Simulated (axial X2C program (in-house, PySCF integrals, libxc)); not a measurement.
# MtP⁺: relativistic diatomic calculation

MtP⁺, single determinant with Ω = 5/2. Level asked for: PBE0, two-component X2C with atomic mean-field Coulomb and Gaunt terms, Mt dyall-cv3z, P dyall-v3z (cores contracted) (axial X2C program (in-house, PySCF integrals, libxc)).

## Input file
```
{"zs": [109, 15], "q": 1, "bas": ["dyall-cv3z", "dyall-v3z"], "levels": ["PBE0", "HF", "r2SCAN"], "cc": true, "r0": 2.27, "thr": -2.0, "nmax": 90, "npts": 10, "nst": 2, "ntry": 6}
```

The line is the task of a batch: nuclear charges, charge, bases, the levels to run, a first guess of the distance and further settings. This report covers PBE0 with spin-orbit coupling. The log is that of the reference distance 2.048 Å, started from orbitals converged before.

Hardware: 1 thread of AMD EPYC (Zen 5), 24 GiB of memory available, shared host.

The run was one of a batch that the task file lists, launched with:
```bash
python <driver script> task.json out
```

## Log
```
two-component X2C + atomic mean field  PBE0
basis functions 267  fitting functions 1233  grid points 5079
iter        total energy     max residual
   1     -44205.186062164     2.19e-05
   2     -44205.186062167     1.46e-05
converged
one-electron -60266.57035959  Coulomb 16399.79318518  exact exchange -172.42662560  xc functional -531.94353063  nuclear repulsion 422.46325188  atomic mean-field constant -56.50198341
```

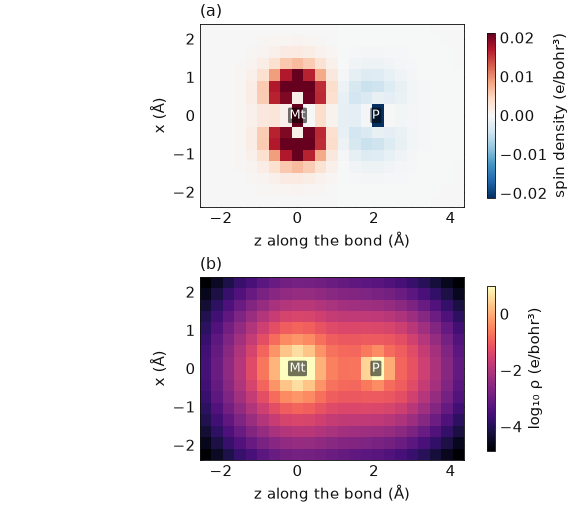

*(a) spin density; (b) electron density on a logarithmic scale, in a plane that holds the axis, at 2.05 Å, on points 0.3 Å apart (one half computed, the other mirrored); the structure near the nuclei is finer than these points.*

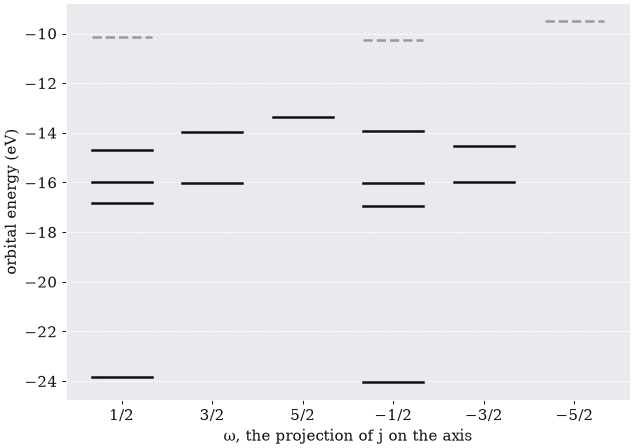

*Orbital energies near the frontier at 2.05 Å, filled (solid) and empty (dashed).*

The highest filled spinor (5/2; 99 % Mt d) lies at −13.36 eV, the lowest empty one (−1/2; 40 % P p, 29 % Mt p) at −10.24 eV.

## Outcome

- outcome: not converged in a step after the SCF shown
- wall time: 13 s
- peak memory: 0.89 GiB

## Diagnosis

The SCF whose log is shown converged, but a later step did not. The run therefore gave no full result.
